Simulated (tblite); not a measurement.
# Run report: CH₈AsGa, geometry relaxation (part 2 of 3)

The same run, continued: CH₈AsGa; GFN1-xTB, R-SCC, in an applied electric field (tblite 0.8.0). The atoms were displaced at random from an optimised geometry.

Geometry of the input (Å):
```
C  -0.8646  1.0732  -0.6175
As -0.4809  -0.9066  -0.7004
Ga 1.6026  -0.4622  1.2159
H  0.0069  1.5638  -0.8622
H  -0.9559  1.2244  0.1957
H  -1.6266  1.3658  -1.1853
H  -0.5118  -0.9445  -2.1202
H  -1.8747  -1.2756  -0.4053
H  0.6515  0.0950  2.1749
H  2.3277  0.4913  0.3091
H  2.0175  -2.0247  1.2193
```

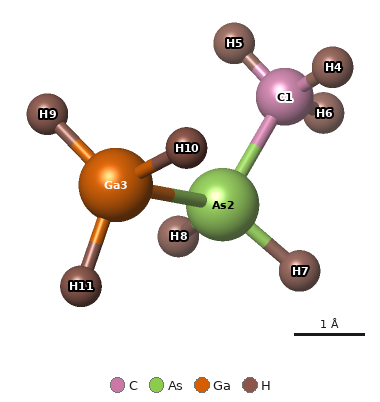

*The geometry at step 92 of the log (ball-and-stick view, seen at a tilt; atoms are numbered from 1 in the order of the input).*

Trajectory as extended XYZ, continued
```
11
Properties=species:S:1:pos:R:3:forces:R:3 step=31 energy=-275.43268
C    -0.9284    1.1503   -0.6928    0.0540  -0.1363  -0.0388
As   -0.3722   -0.7200   -0.5777   -0.0725   0.1492   0.0219
Ga    1.5704   -0.6611    1.1403    0.1444  -0.1688   0.0086
H    -0.0856    1.7348   -1.0521   -0.0388   0.1111  -0.0410
H    -1.1873    1.5205    0.2953   -0.0178   0.0487   0.0482
H    -1.7783    1.3152   -1.3525    0.0685  -0.0192   0.0001
H    -0.3754   -0.9928   -2.0196    0.0171  -0.0519  -0.1030
H    -1.7256   -1.2694   -0.3955   -0.1053  -0.1209   0.0122
H     0.6757   -0.0843    2.2769    0.0270  -0.0098   0.0752
H     2.4175    0.3387    0.3144    0.0591   0.0221   0.0489
H     2.0809   -2.1321    1.2873   -0.1357   0.1759  -0.0322
11
Properties=species:S:1:pos:R:3:forces:R:3 step=36 energy=-275.45023
C    -0.9772    1.1801   -0.7419   -0.0529   0.2310   0.0116
As   -0.3552   -0.6451   -0.5459    0.0238  -0.1785   0.0424
Ga    1.6122   -0.7224    1.1826   -0.0865   0.2139   0.0251
H    -0.1763    1.8107   -1.1273   -0.0806  -0.0211  -0.0194
H    -1.2752    1.5946    0.2225    0.0237  -0.0508  -0.0701
H    -1.8307    1.2452   -1.4152    0.0693   0.0793   0.0063
H    -0.2995   -0.9696   -1.9845   -0.0282  -0.0255   0.0407
H    -1.7036   -1.2328   -0.3750    0.0374  -0.0848  -0.0365
H     0.7619   -0.1391    2.3614    0.0686  -0.0699  -0.0207
H     2.4949    0.2774    0.3981    0.0713   0.0353   0.0224
H     2.0405   -2.1992    1.2492   -0.0459  -0.1290  -0.0018
11
Properties=species:S:1:pos:R:3:forces:R:3 step=41 energy=-275.46084
C    -1.0040    1.2073   -0.7660    0.0225  -0.1398  -0.0210
As   -0.3475   -0.6216   -0.5256   -0.0211   0.1074  -0.0492
Ga    1.6239   -0.7293    1.2005    0.0725  -0.0455  -0.0436
H    -0.2304    1.8530   -1.1718    0.0704  -0.0210  -0.0037
H    -1.3188    1.6317    0.1839   -0.0097  -0.0080   0.0289
H    -1.8472    1.2255   -1.4484   -0.0856   0.0839  -0.0418
H    -0.2716   -0.9698   -1.9605    0.0048   0.0043   0.0813
H    -1.6870   -1.2367   -0.3781    0.0434  -0.0416   0.0048
H     0.8209   -0.1787    2.4125   -0.0351   0.0117   0.0489
H     2.5556    0.2565    0.4507    0.0025  -0.0037   0.0198
H     1.9977   -2.2380    1.2268   -0.0647   0.0522  -0.0242
11
Properties=species:S:1:pos:R:3:forces:R:3 step=46 energy=-275.46743
C    -1.0324    1.2168   -0.7983   -0.0658   0.0954  -0.0022
As   -0.3414   -0.5837   -0.5080    0.0140   0.0040   0.0415
Ga    1.6474   -0.7438    1.2159   -0.0683   0.0235   0.0407
H    -0.2618    1.8703   -1.2038    0.0215  -0.0718   0.0111
H    -1.3521    1.6497    0.1480   -0.0081   0.0004  -0.0070
H    -1.8793    1.2383   -1.4824    0.0345  -0.0126   0.0218
H    -0.2398   -0.9631   -1.9242    0.0373  -0.0307  -0.0714
H    -1.6584   -1.2483   -0.3708    0.0299   0.0003   0.0280
H     0.8562   -0.2092    2.4548    0.0301  -0.0103  -0.0492
H     2.6011    0.2381    0.4913   -0.0046  -0.0199   0.0189
H     1.9523   -2.2654    1.2016   -0.0204   0.0216  -0.0321
11
Properties=species:S:1:pos:R:3:forces:R:3 step=51 energy=-275.46996
C    -1.0580    1.2321   -0.8163    0.0360  -0.0249   0.0163
As   -0.3316   -0.5524   -0.4952    0.0070  -0.0233  -0.0383
Ga    1.6503   -0.7568    1.2305   -0.0027   0.0132  -0.0394
H    -0.2843    1.8754   -1.2286    0.0034   0.0131   0.0022
H    -1.3854    1.6733    0.1225   -0.0061   0.0219  -0.0022
H    -1.8991    1.2306   -1.5049   -0.0009  -0.0070  -0.0107
H    -0.2083   -0.9602   -1.9083    0.0236   0.0212   0.0263
H    -1.6332   -1.2430   -0.3600    0.0002  -0.0177   0.0345
H     0.8875   -0.2308    2.4797   -0.0363   0.0198   0.0298
H     2.6296    0.2139    0.5260   -0.0043  -0.0114   0.0070
H     1.9241   -2.2822    1.1786   -0.0199  -0.0049  -0.0254
11
Properties=species:S:1:pos:R:3:forces:R:3 step=56 energy=-275.47121
C    -1.0575    1.2308   -0.8164    0.0029  -0.0012  -0.0044
As   -0.3294   -0.5533   -0.4967    0.0038   0.0155   0.0276
Ga    1.6413   -0.7518    1.2267   -0.0077  -0.0080   0.0102
H    -0.2803    1.8710   -1.2273   -0.0007   0.0135  -0.0001
H    -1.3880    1.6790    0.1187    0.0126  -0.0115  -0.0018
H    -1.8973    1.2344   -1.5076    0.0174  -0.0218  -0.0061
H    -0.1963   -0.9591   -1.9074   -0.0105   0.0065   0.0062
H    -1.6251   -1.2539   -0.3473    0.0151   0.0017  -0.0088
H     0.8831   -0.2289    2.4848   -0.0128   0.0017  -0.0181
H     2.6346    0.2111    0.5330   -0.0058   0.0035   0.0019
H     1.9066   -2.2796    1.1636   -0.0142   0.0001  -0.0067
11
Properties=species:S:1:pos:R:3:forces:R:3 step=61 energy=-275.47188
C    -1.0642    1.2364   -0.8258    0.0109   0.0073  -0.0038
As   -0.3201   -0.5355   -0.4842    0.0112  -0.0085  -0.0170
Ga    1.6406   -0.7618    1.2338    0.0011  -0.0009   0.0097
H    -0.2953    1.8835   -1.2411    0.0154   0.0041  -0.0019
H    -1.4024    1.6904    0.1030   -0.0120  -0.0016   0.0033
H    -1.8987    1.2180   -1.5223   -0.0095  -0.0029  -0.0019
H    -0.1793   -0.9493   -1.8919    0.0012   0.0000   0.0070
H    -1.6076   -1.2501   -0.3387   -0.0043   0.0031  -0.0001
H     0.8869   -0.2370    2.4934   -0.0063  -0.0135  -0.0080
H     2.6444    0.1971    0.5505    0.0063   0.0065   0.0013
H     1.8875   -2.2918    1.1473   -0.0140   0.0065   0.0112
11
Properties=species:S:1:pos:R:3:forces:R:3 step=67 energy=-275.47209
C    -1.0607    1.2372   -0.8265    0.0004  -0.0127   0.0025
As   -0.3171   -0.5362   -0.4857   -0.0046   0.0072  -0.0097
Ga    1.6397   -0.7596    1.2343    0.0023  -0.0097   0.0001
H    -0.2902    1.8844   -1.2400   -0.0125  -0.0012   0.0059
H    -1.4037    1.6884    0.1023    0.0092   0.0014  -0.0031
H    -1.8960    1.2164   -1.5222    0.0082   0.0080  -0.0127
H    -0.1789   -0.9504   -1.8927    0.0034  -0.0018  -0.0061
H    -1.6056   -1.2494   -0.3388    0.0008   0.0061   0.0005
H     0.8797   -0.2397    2.4910   -0.0076   0.0026   0.0049
H     2.6454    0.1994    0.5527   -0.0005  -0.0040   0.0104
H     1.8792   -2.2908    1.1496    0.0010   0.0040   0.0072
11
Properties=species:S:1:pos:R:3:forces:R:3 step=72 energy=-275.47227
C    -1.0663    1.2404   -0.8347   -0.0023   0.0087  -0.0094
As   -0.3106   -0.5249   -0.4841    0.0030  -0.0021   0.0141
Ga    1.6424   -0.7668    1.2417   -0.0191   0.0103   0.0050
H    -0.3007    1.8923   -1.2484    0.0120   0.0087  -0.0043
H    -1.4153    1.6954    0.0897    0.0011  -0.0087   0.0039
H    -1.8977    1.2109   -1.5348   -0.0006   0.0032  -0.0072
H    -0.1657   -0.9472   -1.8878   -0.0050   0.0000  -0.0118
H    -1.5964   -1.2416   -0.3344    0.0014  -0.0058  -0.0043
H     0.8810   -0.2500    2.4996   -0.0024   0.0022  -0.0003
H     2.6559    0.1902    0.5697    0.0025  -0.0079   0.0106
H     1.8652   -2.2990    1.1475    0.0094  -0.0087   0.0039
11
Properties=species:S:1:pos:R:3:forces:R:3 step=77 energy=-275.47274
C    -1.0553    1.2394   -0.8381    0.0221   0.0022  -0.0015
As   -0.3042   -0.5293   -0.4954   -0.0039  -0.0001  -0.0270
Ga    1.6283   -0.7620    1.2452    0.0072  -0.0259   0.0098
H    -0.2860    1.8953   -1.2391    0.0057   0.0036  -0.0031
H    -1.4063    1.6818    0.0921   -0.0212   0.0050  -0.0241
H    -1.8808    1.2165   -1.5459    0.0018   0.0126   0.0223
H    -0.1687   -0.9504   -1.9017   -0.0081  -0.0002   0.0128
H    -1.5935   -1.2370   -0.3371    0.0014  -0.0156  -0.0102
H     0.8478   -0.2497    2.4925   -0.0034   0.0221   0.0061
H     2.6540    0.1912    0.5849   -0.0118  -0.0111   0.0195
H     1.8565   -2.2960    1.1667    0.0101   0.0075  -0.0046
11
Properties=species:S:1:pos:R:3:forces:R:3 step=82 energy=-275.47416
C    -1.0436    1.2550   -0.8814   -0.0231   0.0151   0.0057
As   -0.2678   -0.4983   -0.5168    0.0000  -0.0139  -0.0063
Ga    1.5974   -0.7845    1.2882    0.0047  -0.0020   0.0319
H    -0.2826    1.9367   -1.2545    0.0062  -0.0176   0.0071
H    -1.4392    1.6774    0.0396    0.0030   0.0341   0.0026
H    -1.8504    1.2182   -1.6098    0.0155  -0.0070  -0.0058
H    -0.1354   -0.9461   -1.9145   -0.0029   0.0000   0.0036
H    -1.5498   -1.2149   -0.3364    0.0088  -0.0094  -0.0228
H     0.7825   -0.2696    2.5135   -0.0100   0.0106  -0.0067
H     2.6836    0.1455    0.7019    0.0012   0.0186  -0.0065
H     1.7971   -2.3197    1.1941   -0.0035  -0.0286  -0.0028
11
Properties=species:S:1:pos:R:3:forces:R:3 step=87 energy=-275.47514
C    -1.0212    1.2535   -0.8772    0.0249  -0.0219   0.0108
As   -0.2626   -0.5151   -0.5386    0.0029   0.0142   0.0217
Ga    1.5784   -0.7807    1.3011    0.0287   0.0018  -0.0236
H    -0.2475    1.9315   -1.2313   -0.0087  -0.0180   0.0032
H    -1.4217    1.6675    0.0460    0.0061   0.0111  -0.0072
H    -1.8183    1.2336   -1.6157   -0.0083   0.0074  -0.0152
H    -0.1518   -0.9542   -1.9402    0.0118   0.0121  -0.0144
H    -1.5486   -1.2214   -0.3553   -0.0191  -0.0081  -0.0112
H     0.7216   -0.2533    2.4925    0.0087   0.0023  -0.0007
H     2.6659    0.1552    0.7155   -0.0338  -0.0139   0.0283
H     1.7975   -2.3168    1.2272   -0.0132   0.0129   0.0083
11
Properties=species:S:1:pos:R:3:forces:R:3 step=92 energy=-275.47567
C    -1.0135    1.2578   -0.8950    0.0031  -0.0071  -0.0056
As   -0.2447   -0.5039   -0.5479   -0.0205  -0.0048   0.0093
Ga    1.5635   -0.7885    1.3225   -0.0279  -0.0116   0.0087
H    -0.2399    1.9423   -1.2339    0.0171  -0.0006  -0.0114
H    -1.4319    1.6696    0.0209   -0.0036   0.0008   0.0018
H    -1.7969    1.2353   -1.6489   -0.0005  -0.0005   0.0050
H    -0.1346   -0.9491   -1.9488    0.0185   0.0155   0.0038
H    -1.5281   -1.2169   -0.3611   -0.0011   0.0020  -0.0129
H     0.6861   -0.2582    2.4986    0.0062  -0.0050  -0.0034
H     2.6741    0.1372    0.7788    0.0102   0.0189  -0.0080
H     1.7576   -2.3260    1.2389   -0.0014  -0.0075   0.0128
11
Properties=species:S:1:pos:R:3:forces:R:3 step=97 energy=-275.47657
C    -0.9855    1.2574   -0.9029    0.0007   0.0061  -0.0024
As   -0.2380   -0.5145   -0.5661   -0.0016  -0.0031  -0.0001
Ga    1.5300   -0.7947    1.3399    0.0050   0.0121   0.0129
H    -0.1969    1.9361   -1.2201   -0.0039  -0.0009  -0.0021
H    -1.4198    1.6648    0.0079    0.0113  -0.0031  -0.0009
H    -1.7536    1.2506   -1.6727    0.0028  -0.0005   0.0043
H    -0.1212   -0.9362   -1.9736    0.0196  -0.0089   0.0088
H    -1.5267   -1.2209   -0.3938   -0.0057   0.0062  -0.0245
H     0.6155   -0.2505    2.4797   -0.0121  -0.0032   0.0280
H     2.6532    0.1409    0.8320   -0.0133  -0.0235  -0.0147
H     1.7346   -2.3332    1.2936   -0.0026   0.0188  -0.0092
11
Properties=species:S:1:pos:R:3:forces:R:3 step=102 energy=-275.47822
C    -0.9901    1.2576   -0.9035   -0.0300   0.0241   0.0009
As   -0.2561   -0.5171   -0.5527    0.0754   0.0234   0.0041
Ga    1.5316   -0.7956    1.3466   -0.0342   0.0585   0.0253
H    -0.1964    1.9252   -1.2328   -0.0137  -0.0095   0.0036
H    -1.4147    1.6797    0.0062    0.0205  -0.0150  -0.0247
H    -1.7644    1.2512   -1.6686    0.0284  -0.0030   0.0226
H    -0.0900   -0.9265   -1.9591    0.0087  -0.0106   0.0143
H    -1.5446   -1.2279   -0.4279   -0.0437  -0.0093  -0.0174
H     0.6361   -0.2546    2.5065    0.0099  -0.0112  -0.0102
H     2.6469    0.1389    0.8179   -0.0251  -0.0206  -0.0106
H     1.7334   -2.3310    1.2914    0.0038  -0.0270  -0.0079
11
Properties=species:S:1:pos:R:3:forces:R:3 step=107 energy=-275.48490
C    -0.9064    1.2869   -0.9975    0.0267   0.0040  -0.0191
As   -0.2075   -0.4841   -0.5668   -0.0098  -0.0040   0.0083
Ga    1.3608   -0.8369    1.5080   -0.0230  -0.0212   0.0009
H    -0.0784    1.9380   -1.2700   -0.0267   0.0285   0.0131
H    -1.4096    1.7320   -0.1425    0.0074  -0.0084   0.0125
H    -1.6035    1.2626   -1.8318   -0.0029   0.0195   0.0078
H     0.1612   -0.8373   -1.9462    0.0384  -0.0673  -0.0204
H    -1.4921   -1.2165   -0.6544    0.0313   0.0225   0.0044
H     0.3656   -0.2926    2.5805    0.0496   0.0165  -0.0158
H     2.5789    0.0271    1.1004   -0.0616   0.0422   0.0091
H     1.5226   -2.3794    1.4443   -0.0292  -0.0324  -0.0009
11
Properties=species:S:1:pos:R:3:forces:R:3 step=113 energy=-275.49201
C    -0.7858    1.3114   -1.0901    0.0062   0.0067  -0.0341
As   -0.1074   -0.4562   -0.6130    0.0718  -0.0058  -0.1146
Ga    1.1614   -0.8772    1.6472   -0.0146  -0.0281  -0.0353
H     0.0495    1.9874   -1.2582   -0.0028   0.0125   0.0118
H    -1.3941    1.7325   -0.2944   -0.0057  -0.0080   0.0490
H    -1.3833    1.2878   -1.9984   -0.0085   0.0129   0.0017
H     0.3625   -0.7989   -1.9724    0.0240  -0.0488   0.1118
H    -1.3721   -1.1988   -0.7991   -0.0188   0.0166  -0.0041
H     0.0403   -0.2994    2.5596    0.0047   0.0430   0.0408
H     2.4617   -0.0642    1.4496   -0.0422   0.0452  -0.0128
H     1.2590   -2.4246    1.5932   -0.0142  -0.0462  -0.0142
11
Properties=species:S:1:pos:R:3:forces:R:3 step=118 energy=-275.50895
C    -0.5204    1.3274   -1.2027    0.0554   0.0787  -0.0214
As    0.0797   -0.4541   -0.6814   -0.1430  -0.0832  -0.0269
Ga    0.7153   -0.9084    1.8100   -0.0052   0.0189   0.0611
H     0.3172    2.0265   -1.1905   -0.0879  -0.0712   0.0082
H    -1.2606    1.6874   -0.4895    0.0253   0.0164  -0.0389
H    -0.9623    1.3507   -2.1976    0.0204  -0.0062   0.0542
H     0.7952   -0.7985   -1.9260   -0.0112   0.0094   0.0758
H    -1.1465   -1.1784   -1.1025    0.1013   0.0548  -0.0057
H    -0.5287   -0.2419    2.4919    0.0512  -0.0446  -0.1014
H     2.0597   -0.1464    1.9201    0.0001  -0.0111   0.0012
H     0.7431   -2.4643    1.7923   -0.0064   0.0381  -0.0063
11
Properties=species:S:1:pos:R:3:forces:R:3 step=123 energy=-275.51628
C    -0.4354    1.3242   -1.2111   -0.0329   0.0094   0.0055
As    0.0882   -0.4818   -0.6882   -0.1135  -0.0756  -0.0392
Ga    0.5819   -0.9129    1.8543    0.0539   0.0267  -0.0621
H     0.4232    1.9906   -1.1562   -0.0191  -0.0138  -0.0062
H    -1.1914    1.7079   -0.5281    0.0132   0.0024  -0.0134
H    -0.8375    1.3708   -2.2216    0.0348  -0.0046   0.0307
H     0.9266   -0.7742   -1.8682   -0.0390  -0.0294   0.0770
H    -1.0923   -1.1895   -1.2503    0.1267   0.0835   0.0067
H    -0.7002   -0.2402    2.4265   -0.0305   0.0213  -0.0149
H     1.9139   -0.1302    1.9805   -0.0087  -0.0257   0.0366
H     0.6147   -2.4649    1.8865    0.0151   0.0056  -0.0207
11
Properties=species:S:1:pos:R:3:forces:R:3 step=128 energy=-275.52330
C    -0.3002    1.3135   -1.2159   -0.0893   0.0226   0.0164
As    0.1232   -0.5173   -0.6980    0.0164  -0.0199   0.0041
Ga    0.3579   -0.9034    1.8801   -0.0154   0.0103  -0.0192
H     0.5752    1.9439   -1.0928    0.0505   0.0417   0.0119
H    -1.0864    1.7210   -0.5788    0.0515  -0.0494  -0.0645
H    -0.6252    1.3884   -2.2512    0.0024   0.0105   0.0159
H     1.1108   -0.7866   -1.7598    0.0130   0.0045   0.0715
H    -0.9510   -1.1788   -1.4585   -0.0782  -0.0269  -0.0105
H    -0.9711   -0.2109    2.3195    0.0252  -0.0068  -0.0374
H     1.6737   -0.1155    2.1016    0.0054  -0.0155   0.0410
H     0.3850   -2.4543    1.9780    0.0184   0.0289  -0.0291
11
Properties=species:S:1:pos:R:3:forces:R:3 step=133 energy=-275.53086
C    -0.1585    1.3186   -1.2548   -0.0435  -0.0018  -0.0502
As    0.1828   -0.5137   -0.6757    0.0077  -0.0019  -0.0076
Ga    0.0880   -0.9081    1.8958   -0.0090   0.0498   0.0008
H     0.7091    1.9445   -1.0573   -0.0061  -0.0140  -0.0014
H    -0.9940    1.7331   -0.6925    0.0158  -0.0013  -0.0359
H    -0.3961    1.3904   -2.3158    0.0480  -0.0058   0.0766
H     1.3780   -0.7707   -1.4987   -0.0383   0.0133  -0.0077
H    -0.7168   -1.1935   -1.6302    0.0194   0.0168   0.0247
H    -1.2613   -0.1751    2.1816    0.0379  -0.0296  -0.0088
H     1.3924   -0.1668    2.3005   -0.0381  -0.0289   0.0081
H     0.0682   -2.4589    1.9710    0.0060   0.0034   0.0014
11
Properties=species:S:1:pos:R:3:forces:R:3 step=138 energy=-275.53315
C    -0.1355    1.3197   -1.2696    0.0416   0.0762  -0.0022
As    0.2109   -0.5000   -0.6635    0.0247   0.0009   0.0269
Ga    0.0381   -0.9082    1.9010   -0.0078  -0.0144   0.0209
H     0.7209    1.9583   -1.0554   -0.0461  -0.0368   0.0059
H    -0.9926    1.7369   -0.7436    0.0143  -0.0172  -0.0201
H    -0.3347    1.3746   -2.3369    0.0144   0.0005  -0.0060
H     1.4207   -0.7529   -1.4633   -0.0054   0.0116  -0.0092
H    -0.6601   -1.1897   -1.6328   -0.0191  -0.0205   0.0177
H    -1.3141   -0.1665    2.1428    0.0397  -0.0213  -0.0006
H     1.3368   -0.2105    2.3910   -0.0428   0.0066  -0.0288
H     0.0014   -2.4620    1.9544   -0.0134   0.0144  -0.0046
11
Properties=species:S:1:pos:R:3:forces:R:3 step=143 energy=-275.53677
C    -0.0839    1.3286   -1.3002    0.0072   0.0032  -0.0290
As    0.2970   -0.4618   -0.6270   -0.0132  -0.0231  -0.0219
Ga   -0.0570   -0.9212    1.9077   -0.0147   0.0094   0.0191
H     0.7298    2.0066   -1.0528   -0.0009  -0.0055   0.0112
H    -0.9867    1.7174   -0.8343   -0.0084   0.0054  -0.0108
H    -0.2228    1.3491   -2.3790    0.0174   0.0011   0.0215
H     1.5166   -0.7184   -1.4129   -0.0239   0.0022   0.0055
H    -0.5615   -1.2045   -1.5732    0.0303   0.0213   0.0244
H    -1.4033   -0.1485    2.0668    0.0216  -0.0144  -0.0003
H     1.2090   -0.2749    2.5299   -0.0163   0.0023  -0.0206
H    -0.1456   -2.4728    1.8991    0.0009  -0.0019   0.0009
11
Properties=species:S:1:pos:R:3:forces:R:3 step=148 energy=-275.54041
C     0.1289    1.3048   -1.2810   -0.0444   0.0571  -0.0221
As    0.4036   -0.4981   -0.5880    0.0269  -0.0184  -0.1062
Ga   -0.3999   -0.8886    1.8570   -0.0188  -0.0022   0.0156
H     0.9084    1.9746   -0.9192   -0.0601  -0.0375  -0.0148
H    -0.8295    1.6934   -0.9339    0.0851  -0.0158  -0.0185
H     0.1268    1.3423   -2.3695    0.0450  -0.0094   0.0606
H     1.7380   -0.7413   -1.1765   -0.0913   0.0174   0.0475
H    -0.2880   -1.2188   -1.6788    0.0292   0.0183   0.0662
H    -1.7364   -0.0882    1.7528    0.0425  -0.0251   0.0016
H     0.7550   -0.2415    2.6684   -0.0150   0.0060  -0.0216
H    -0.5152   -2.4387    1.8927    0.0010   0.0098  -0.0081
```

The tblite run behind this (11 atoms in its input) took 1.4 s of wall time on one thread of Intel Xeon 6975P-C (Granite Rapids). The host was shared with other jobs.
